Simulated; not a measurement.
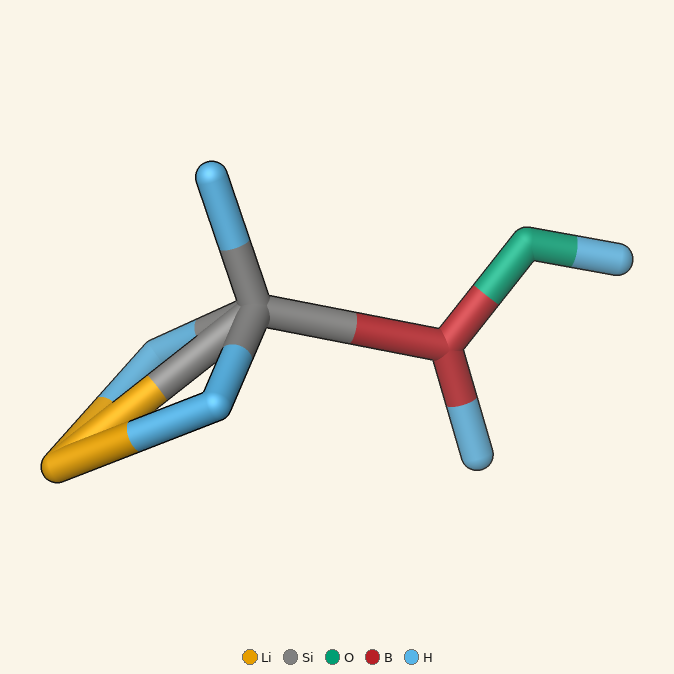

State: charge +1, singlet. Computed geometry: PBE0-D4/def2-TZVP optimisation. No frequency run is at hand to confirm it as a minimum. Method: RKS B3LYP-D4/def2-TZVPP.

Computed properties:

The species is BH5LiOSi(+).
- dispersion correction: −19.4 kJ/mol

Timing: the B3LYP-D4/def2-TZVPP run behind this (9 atoms in its input) needed 2.3 s of wall time on 2 threads of Arm Neoverse V2. The host was shared with other jobs. The program was a development build.
